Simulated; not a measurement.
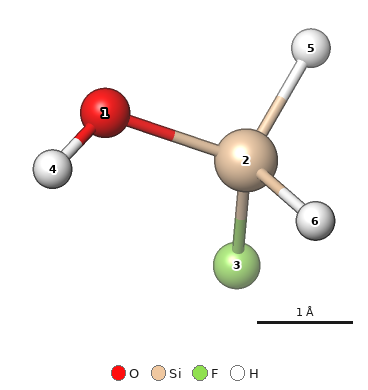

*The starting structure (ball-and-stick view, seen at a tilt; atoms are numbered from 1 in the order of the input).*

# Geometry relaxation, with input and output: SiH₃OF (charge +1)

The run: geometry relaxation of SiH₃OF, charge +1, multiplicity 2. Method and program: B3LYP/def2-SVP, UKS.

The geometry comes from this level: PBE0-D4/def2-TZVP. Figures and captions count atoms from 1; the log counts them from 0 in places.

### The program's output
```
The last accepted step is kept in runs//last_step.txt (removed where the run ends without a failure and the disk answers)
Functional definition: B3LYP
  name "B3LYP"
  parameter a0 = 0.2
  parameter ax = 0.72
  parameter ac = 0.81
  exchange = (1 - a0 - ax)*slater_x + ax*b88_x + a0*exact_x
  correlation = (1 - ac)*vwn_rpa_c + ac*lyp_c
609 factors; integrals over basis functions are off by at most 3.5e-4 eV
mean field evaluation 1: about -12658.8837 eV, gradient 6.9e1 eV
mean field evaluation 2: about -12585.6056 eV, gradient 1.5e2 eV
mean field evaluation 4: about -12672.1972 eV, gradient 2.8e1 eV
mean field evaluation 8: about -12675.4681 eV, gradient 4.5e-1 eV
mean field evaluation 16: about -12675.4721 eV, gradient 9.7e-4 eV
mean field -12675.47213879 eV, -465.8150093569 hartree, gradient 1.8e-5 eV, S^2 0.758571; 2 other end points of the search recorded, 0 dependent functions left out
the calculation of the forces begins
reference -12675.47231697 eV, -465.8150159048 hartree; 17, 16 occupied and 44, 45 virtual orbitals, 609 factors
relax step   1: F+E_penalty+E_count = -12675.47213879 eV  Δ(F+E_penalty+E_count) = +0.000e0 eV  max|allowed force component| = 2.651e0 eV/Å  Δτ_max = 0.0000 Å  (51 SCF iters, accepted)
these checks for a lower state are left out or cut short: starts, cluster_reference, orbital_swaps, neighbouring_geometries, increment
609 factors; integrals over basis functions are off by at most 4.0e-4 eV
mean field evaluation 32: about -12675.8277 eV, gradient 4.7e-5 eV
mean field -12675.82766124 eV, -465.8280745662 hartree, gradient 5.1e-5 eV, S^2 0.759390; 0 other end points of the search recorded, 0 dependent functions left out
[... from here on the field's lines of each further geometry are left out, up to the last ...]
relax step   2: F+E_penalty+E_count = -12675.82766124 eV  Δ(F+E_penalty+E_count) = -3.555e-1 eV  max|allowed force component| = 1.685e0 eV/Å  Δτ_max = 0.1394 Å  (36 SCF iters, accepted)
relax step   3: F+E_penalty+E_count = -12675.88736858 eV  Δ(F+E_penalty+E_count) = -5.971e-2 eV  max|allowed force component| = 2.565e0 eV/Å  Δτ_max = 0.1964 Å  (37 SCF iters, accepted)
relax step   4: F+E_penalty+E_count = -12675.99080074 eV  Δ(F+E_penalty+E_count) = -1.034e-1 eV  max|allowed force component| = 9.973e-1 eV/Å  Δτ_max = 0.2000 Å  (33 SCF iters, accepted)
relax step   5: F+E_penalty+E_count = -12676.06295550 eV  Δ(F+E_penalty+E_count) = -7.215e-2 eV  max|allowed force component| = 3.960e-1 eV/Å  Δτ_max = 0.1051 Å  (32 SCF iters, accepted)
relax step   6: F+E_penalty+E_count = -12676.08161700 eV  Δ(F+E_penalty+E_count) = -1.866e-2 eV  max|allowed force component| = 2.568e-1 eV/Å  Δτ_max = 0.1622 Å  (32 SCF iters, accepted)
relax step   7: F+E_penalty+E_count = -12676.08220009 eV  Δ(F+E_penalty+E_count) = -5.831e-4 eV  max|allowed force component| = 2.207e-1 eV/Å  Δτ_max = 0.0583 Å  (34 SCF iters, accepted)
relax step   8: F+E_penalty+E_count = -12676.08571128 eV  Δ(F+E_penalty+E_count) = -3.511e-3 eV  max|allowed force component| = 4.912e-2 eV/Å  Δτ_max = 0.0231 Å  (28 SCF iters, accepted)
relax step   9: F+E_penalty+E_count = -12676.08604885 eV  Δ(F+E_penalty+E_count) = -3.376e-4 eV  max|allowed force component| = 5.834e-2 eV/Å  Δτ_max = 0.0119 Å  (28 SCF iters, accepted)
relax step  10: F+E_penalty+E_count = -12676.08628823 eV  Δ(F+E_penalty+E_count) = -2.394e-4 eV  max|allowed force component| = 4.209e-2 eV/Å  Δτ_max = 0.0162 Å  (28 SCF iters, accepted)
relax step  11: F+E_penalty+E_count = -12676.08701644 eV  Δ(F+E_penalty+E_count) = -7.282e-4 eV  max|allowed force component| = 5.968e-2 eV/Å  Δτ_max = 0.0709 Å  (32 SCF iters, accepted)
relax step  12: F+E_penalty+E_count = -12676.08743923 eV  Δ(F+E_penalty+E_count) = -4.228e-4 eV  max|allowed force component| = 9.317e-2 eV/Å  Δτ_max = 0.0263 Å  (28 SCF iters, accepted)
relax step  13: F+E_penalty+E_count = -12676.08816449 eV  Δ(F+E_penalty+E_count) = -7.253e-4 eV  max|allowed force component| = 1.196e-1 eV/Å  Δτ_max = 0.0292 Å  (28 SCF iters, accepted)
relax step  14: F+E_penalty+E_count = -12676.08821355 eV  Δ(F+E_penalty+E_count) = -4.906e-5 eV  max|allowed force component| = 1.637e-1 eV/Å  Δτ_max = 0.0571 Å  (32 SCF iters, accepted)
relax step  15: F+E_penalty+E_count = -12676.08632374 eV  Δ(F+E_penalty+E_count) = +1.890e-3 eV  max|allowed force component| = 1.433e-1 eV/Å  Δτ_max = 0.0257 Å  (28 SCF iters, rejected (line search))
relax step  16: F+E_penalty+E_count = -12676.08886421 eV  Δ(F+E_penalty+E_count) = -6.507e-4 eV  max|allowed force component| = 9.475e-2 eV/Å  Δτ_max = 0.0124 Å  (28 SCF iters, accepted)
relax step  17: F+E_penalty+E_count = -12676.08869375 eV  Δ(F+E_penalty+E_count) = +1.705e-4 eV  max|allowed force component| = 7.183e-2 eV/Å  Δτ_max = 0.0212 Å  (28 SCF iters, rejected (line search))
relax step  18: F+E_penalty+E_count = -12676.08938961 eV  Δ(F+E_penalty+E_count) = -5.254e-4 eV  max|allowed force component| = 2.803e-2 eV/Å  Δτ_max = 0.0102 Å  (28 SCF iters, accepted)
relax step  19: F+E_penalty+E_count = -12676.08962296 eV  Δ(F+E_penalty+E_count) = -2.334e-4 eV  max|allowed force component| = 7.771e-3 eV/Å  Δτ_max = 0.0259 Å  (29 SCF iters, accepted)
relax step  20: F+E_penalty+E_count = -12676.08969130 eV  Δ(F+E_penalty+E_count) = -6.834e-5 eV  max|allowed force component| = 2.142e-2 eV/Å  Δτ_max = 0.0065 Å  (28 SCF iters, accepted)
relax step  21: F+E_penalty+E_count = -12676.08973901 eV  Δ(F+E_penalty+E_count) = -4.771e-5 eV  max|allowed force component| = 1.167e-2 eV/Å  Δτ_max = 0.0095 Å  (29 SCF iters, accepted)
the calculation of the forces begins
reference -12676.08992700 eV, -465.8377126550 hartree; 17, 16 occupied and 44, 45 virtual orbitals, 609 factors
relax step  22: F+E_penalty+E_count = -12676.08974624 eV  Δ(F+E_penalty+E_count) = -7.226e-6 eV  max|allowed force component| = 7.475e-3 eV/Å  Δτ_max = 0.0043 Å  (27 SCF iters, accepted)
609 factors; integrals over basis functions are off by at most 3.6e-4 eV
mean field evaluation 160: about -12676.0895 eV, gradient 1.9e-1 eV
```

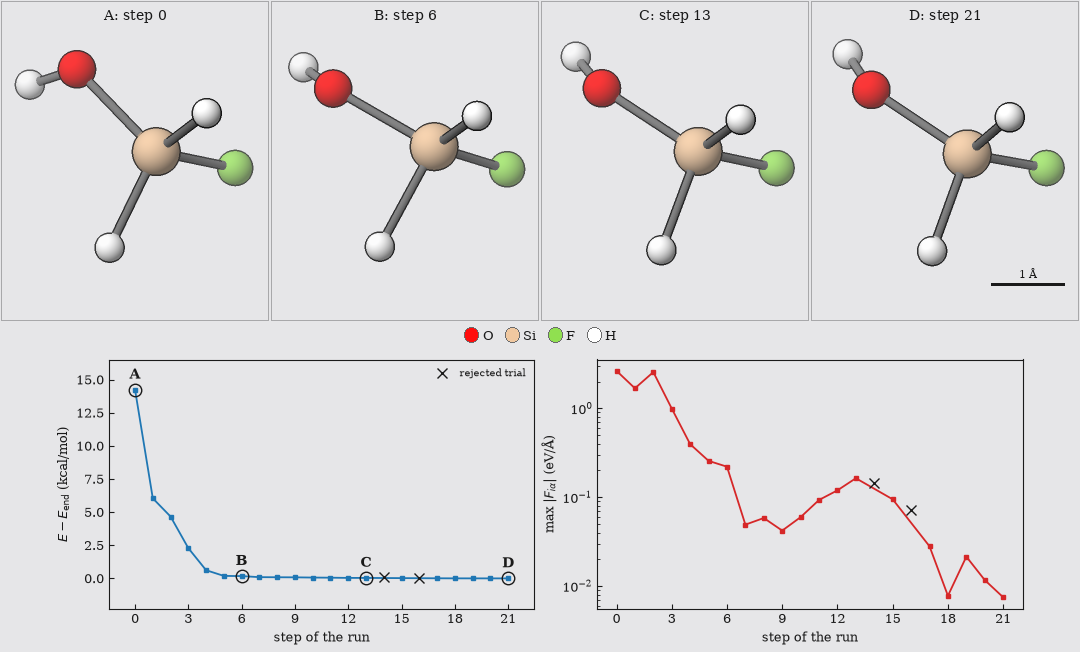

*Frames of the relaxation (ball-and-stick view, seen at a tilt) above the curves, on which the letters mark them (the first geometry is step 0 here and step 1 in the log).*

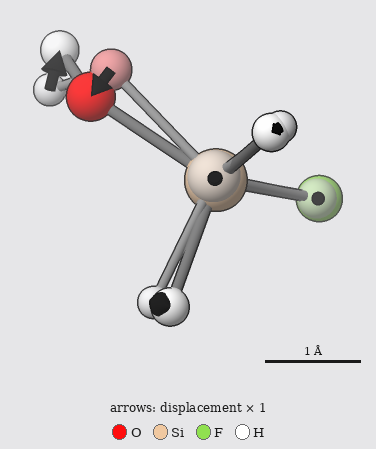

*Start (faint) and end (solid) with the displacements as black arrows, at true length (ball-and-stick view, seen at a tilt). The two geometries are laid on each other by the best rigid fit.*

Over 21 geometry steps the energy falls by 14.2 kcal/mol. The largest force component goes from 2.7 to 0.0075 eV/Å. The line search rejected the trial steps at points 14, 16 (counted from 0) and went back. H4 moves most after the best rigid fit: 0.44 Å. By element the largest moves are H 0.44 Å, O 0.36 Å, Si 0.13 Å, F 0.11 Å. Distances before and after: Si2–H5 1.474 → 1.555 Å, Si2–H6 1.482 → 1.555 Å, O1–H4 0.958 → 0.977 Å, O1–Si2 1.630 → 1.611 Å. Among the angles that change: H5–Si2–H6 113.7° → 92.2°, Si2–O1–H4 119.1° → 134.0°, O1–Si2–F3 111.0° → 119.9°. (Atoms are counted from 1 in the order of the input.)

```
mean field -12676.08974624 eV, -465.8377060120 hartree, gradient 9.6e-6 eV, S^2 0.760080; 1 other end points of the search recorded, 0 dependent functions left out
the calculation of the forces begins
reference -12676.08992700 eV, -465.8377126550 hartree; 17, 16 occupied and 44, 45 virtual orbitals, 609 factors
Total energy: -12676.08992700 eV, -465.8377126550 hartree
Atom 0 at    -0.915721     0.125938    -0.828992 Å, force     0.000910     0.000028     0.001690 eV/Å
Atom 1 at     0.294384    -0.036636     0.221833 Å, force    -0.002270     0.004362    -0.007475 eV/Å
Atom 2 at     0.112844    -0.951883     1.495154 Å, force    -0.001290    -0.004253     0.006607 eV/Å
Atom 3 at    -1.822479    -0.234494    -0.880592 Å, force     0.001394     0.000103     0.000329 eV/Å
Atom 4 at     1.570496    -0.363048    -0.604276 Å, force     0.001770    -0.000859    -0.001615 eV/Å
Atom 5 at     0.802576     1.396124     0.550673 Å, force    -0.000514     0.000618     0.000464 eV/Å
Dipole moment:     0.070218     0.282351    -0.382043 e Å
```

### Trajectory as extended XYZ (Å, eV, eV/Å), 17 of the 22 frames kept, from step=1 to step=22
```
6
Properties=species:S:1:pos:R:3:forces:R:3 step=1 energy=-12675.47214
O    -0.8535   -0.2092   -0.9241    0.7064   1.2005  -0.1014
Si    0.3783   -0.0093    0.1239   -0.2649  -2.6508   0.2351
F     0.1808   -0.9228    1.4178    0.1036   0.3325   0.1798
H    -1.7142    0.1502   -0.7056   -1.5113  -0.2989  -0.1379
H     1.5956   -0.4585   -0.5758    0.8882   0.0378  -0.2631
H     0.4551    1.3856    0.6176    0.0780   1.3789   0.0875
6
Properties=species:S:1:pos:R:3:forces:R:3 step=2 energy=-12675.82766
O    -0.8555   -0.0966   -0.9604   -0.9261   1.1612   0.6722
Si    0.3852   -0.0521    0.1191    0.1357  -1.6847   0.2444
F     0.1171   -0.9377    1.4208    0.0591   0.3860  -0.1723
H    -1.7995    0.0542   -0.6513    0.7088  -0.6050  -0.6095
H     1.6814   -0.4418   -0.5503    0.0250   0.1524  -0.0118
H     0.5135    1.4101    0.5759   -0.0025   0.5901  -0.1229
6
Properties=species:S:1:pos:R:3:forces:R:3 step=4 energy=-12675.99080
O    -0.7698    0.0959   -0.8516   -0.7584   0.1452  -0.5262
Si    0.4169   -0.1551    0.2143    0.9973  -0.6260   0.2690
F     0.0963   -1.0052    1.5171    0.1619   0.3076  -0.3195
H    -1.7279    0.0214   -0.7066   -0.5315  -0.0524  -0.1242
H     1.6296   -0.4271   -0.6329    0.0077  -0.0558   0.4442
H     0.3970    1.4060    0.4135    0.1231   0.2814   0.2568
6
Properties=species:S:1:pos:R:3:forces:R:3 step=5 energy=-12676.06295
O    -0.8402    0.0874   -0.8623    0.2776   0.0022  -0.0235
Si    0.4035   -0.1728    0.1674   -0.0127  -0.1715  -0.0657
F     0.1020   -0.9847    1.4902    0.0757   0.0479  -0.0922
H    -1.7968    0.0054   -0.7061   -0.3960  -0.0627  -0.0108
H     1.6861   -0.3835   -0.5557    0.0462  -0.1598   0.0269
H     0.4875    1.3842    0.4202    0.0091   0.3439   0.1652
6
Properties=species:S:1:pos:R:3:forces:R:3 step=6 energy=-12676.08162
O    -0.8710    0.1093   -0.8616    0.1442   0.0510   0.0285
Si    0.3726   -0.0906    0.1758   -0.0290  -0.2568   0.0629
F     0.1188   -0.9577    1.4753    0.0021   0.0742  -0.0550
H    -1.8180   -0.1159   -0.7788   -0.1537  -0.0391  -0.0292
H     1.6344   -0.4341   -0.5811   -0.0064   0.0534  -0.0205
H     0.6052    1.4250    0.5242    0.0428   0.1173   0.0133
6
Properties=species:S:1:pos:R:3:forces:R:3 step=8 energy=-12676.08571
O    -0.8687    0.0976   -0.8576    0.0154  -0.0095   0.0372
Si    0.3745   -0.1258    0.1684    0.0192  -0.0366  -0.0284
F     0.1301   -0.9538    1.4922   -0.0086   0.0109  -0.0294
H    -1.8284   -0.0831   -0.7848    0.0050  -0.0049  -0.0057
H     1.6480   -0.4202   -0.5799   -0.0491   0.0234   0.0303
H     0.5866    1.4213    0.5155    0.0181   0.0167  -0.0041
6
Properties=species:S:1:pos:R:3:forces:R:3 step=9 energy=-12676.08605
O    -0.8707    0.1018   -0.8561    0.0356  -0.0211   0.0267
Si    0.3738   -0.1251    0.1670   -0.0583  -0.0009   0.0059
F     0.1223   -0.9551    1.4881    0.0066   0.0106  -0.0206
H    -1.8273   -0.0935   -0.7820   -0.0047   0.0076  -0.0040
H     1.6458   -0.4153   -0.5772    0.0117   0.0053  -0.0073
H     0.5982    1.4232    0.5140    0.0091  -0.0016  -0.0008
6
Properties=species:S:1:pos:R:3:forces:R:3 step=10 energy=-12676.08629
O    -0.8745    0.1023   -0.8560    0.0421  -0.0165   0.0305
Si    0.3679   -0.1199    0.1686   -0.0306  -0.0072   0.0064
F     0.1207   -0.9545    1.4879    0.0059   0.0169  -0.0282
H    -1.8289   -0.1035   -0.7869   -0.0128   0.0049  -0.0073
H     1.6431   -0.4119   -0.5781   -0.0132   0.0147   0.0048
H     0.6138    1.4235    0.5184    0.0086  -0.0127  -0.0062
6
Properties=species:S:1:pos:R:3:forces:R:3 step=11 energy=-12676.08702
O    -0.8894    0.1011   -0.8554   -0.0506  -0.0082   0.0349
Si    0.3419   -0.1000    0.1755    0.0267  -0.0190   0.0578
F     0.1134   -0.9534    1.4871    0.0096   0.0459  -0.0581
H    -1.8369   -0.1428   -0.8070    0.0597   0.0145  -0.0240
H     1.6297   -0.3891   -0.5779   -0.0380   0.0233   0.0137
H     0.6834    1.4203    0.5314   -0.0074  -0.0564  -0.0243
6
Properties=species:S:1:pos:R:3:forces:R:3 step=13 energy=-12676.08816
O    -0.8999    0.1016   -0.8492   -0.1196  -0.0139   0.0101
Si    0.3201   -0.0876    0.1872    0.0399  -0.0184   0.0604
F     0.1118   -0.9524    1.4933    0.0058   0.0267  -0.0494
H    -1.8412   -0.1679   -0.8309    0.0901   0.0156  -0.0219
H     1.6154   -0.3607   -0.5782   -0.0148  -0.0074   0.0055
H     0.7359    1.4030    0.5316   -0.0015  -0.0027  -0.0046
6
Properties=species:S:1:pos:R:3:forces:R:3 step=14 energy=-12676.08821
O    -0.9127    0.1065   -0.8424   -0.1637  -0.0352   0.0224
Si    0.2985   -0.0675    0.2012    0.0319   0.0319   0.0473
F     0.1119   -0.9522    1.4966   -0.0044   0.0267  -0.0408
H    -1.8429   -0.2025   -0.8590    0.1608   0.0441  -0.0050
H     1.5954   -0.3431   -0.5817    0.0120  -0.0160  -0.0080
H     0.7919    1.3948    0.5391   -0.0365  -0.0515  -0.0159
6
Properties=species:S:1:pos:R:3:forces:R:3 step=15 energy=-12676.08632 accepted=F
O    -0.9200    0.1265   -0.8279   -0.0130  -0.0742  -0.0737
Si    0.3007   -0.0808    0.1938    0.0719   0.0887   0.1433
F     0.1154   -0.9554    1.4965   -0.0047   0.0213  -0.0656
H    -1.8381   -0.2034   -0.8622   -0.0355   0.0293   0.0135
H     1.6048   -0.3469   -0.5714   -0.0044  -0.0084  -0.0261
H     0.7793    1.3958    0.5251   -0.0143  -0.0567   0.0086
6
Properties=species:S:1:pos:R:3:forces:R:3 step=17 energy=-12676.08869 accepted=F
O    -0.9136    0.1138   -0.8316   -0.0718  -0.0053  -0.0352
Si    0.2990   -0.0584    0.2091    0.0683  -0.0037   0.0407
F     0.1321   -0.9484    1.5020   -0.0393  -0.0211   0.0005
H    -1.8374   -0.2014   -0.8806    0.0326  -0.0030   0.0134
H     1.5859   -0.3634   -0.5904   -0.0043   0.0102  -0.0100
H     0.7762    1.3938    0.5453    0.0145   0.0228  -0.0094
6
Properties=species:S:1:pos:R:3:forces:R:3 step=18 energy=-12676.08939
O    -0.9111    0.1144   -0.8355   -0.0202  -0.0033  -0.0070
Si    0.3038   -0.0623    0.2059    0.0065   0.0015   0.0280
F     0.1162   -0.9523    1.4967   -0.0049   0.0039  -0.0147
H    -1.8349   -0.2031   -0.8641    0.0100  -0.0013   0.0006
H     1.5915   -0.3570   -0.5884    0.0067  -0.0069  -0.0090
H     0.7766    1.3964    0.5392    0.0019   0.0061   0.0021
6
Properties=species:S:1:pos:R:3:forces:R:3 step=19 energy=-12676.08962
O    -0.9109    0.1226   -0.8307    0.0004   0.0071  -0.0075
Si    0.3027   -0.0439    0.2173   -0.0078  -0.0046   0.0046
F     0.1148   -0.9516    1.4954    0.0014  -0.0006   0.0020
H    -1.8242   -0.2221   -0.8745   -0.0041  -0.0052   0.0020
H     1.5753   -0.3700   -0.6039    0.0035   0.0049   0.0013
H     0.7843    1.4010    0.5503    0.0065  -0.0016  -0.0023
6
Properties=species:S:1:pos:R:3:forces:R:3 step=21 energy=-12676.08974
O    -0.9150    0.1249   -0.8298   -0.0035   0.0017  -0.0045
Si    0.2955   -0.0393    0.2199    0.0076   0.0076  -0.0056
F     0.1124   -0.9519    1.4947   -0.0011  -0.0081   0.0117
H    -1.8234   -0.2315   -0.8778   -0.0037  -0.0013  -0.0017
H     1.5731   -0.3627   -0.6027    0.0000  -0.0001  -0.0003
H     0.7995    1.3964    0.5495    0.0008   0.0002   0.0003
6
Properties=species:S:1:pos:R:3:forces:R:3 step=22 energy=-12676.08975
O    -0.9157    0.1259   -0.8290    0.0009   0.0000   0.0017
Si    0.2944   -0.0366    0.2218   -0.0023   0.0044  -0.0075
F     0.1128   -0.9519    1.4952   -0.0013  -0.0043   0.0066
H    -1.8225   -0.2345   -0.8806    0.0014   0.0001   0.0003
H     1.5705   -0.3630   -0.6043    0.0018  -0.0009  -0.0016
H     0.8026    1.3961    0.5507   -0.0005   0.0006   0.0005
```

The run was set up as follows.

### Input
```yaml
crystal:
  periodic: [false, false, false]
  atoms:
    - {symbol: O, position_ang: [-0.853500, -0.209200, -0.924100]}
    - {symbol: Si, position_ang: [0.378300, -0.009300, 0.123900]}
    - {symbol: F, position_ang: [0.180800, -0.922800, 1.417800]}
    - {symbol: H, position_ang: [-1.714200, 0.150200, -0.705600]}
    - {symbol: H, position_ang: [1.595600, -0.458500, -0.575800]}
    - {symbol: H, position_ang: [0.455100, 1.385600, 0.617600]}
basis:
  gaussian:
    orbitals: def2-SVP
relax: {}
hamiltonian:
  xc: {name: B3LYP}
magnetization:
  spin_polarized: true
  initial_magnetization: 1
total_charge: 1
```

Command:
```bash
dft run molecule.yaml --threads 1 --pin off --max-ram 3480MiB --events-out events.jsonl --progress --plain --runs-dir runs
```

### Results in brief

```json
{"quantity": "outcome", "value": "converged"}
{"quantity": "total energy", "value": "−465.837713 hartree"}
{"quantity": "basis functions", "value": "61"}
{"quantity": "largest force", "value": "0.009 eV/Å"}
{"quantity": "⟨S²⟩", "value": "0.760"}
{"quantity": "SCF solution under orbital rotations", "value": "stable"}
{"quantity": "hardware", "value": "1 thread of Arm Neoverse V1, 24 GiB of memory available, shared host"}
{"quantity": "wall time", "value": "61 s"}
{"quantity": "peak memory", "value": "0.14 GiB"}
```
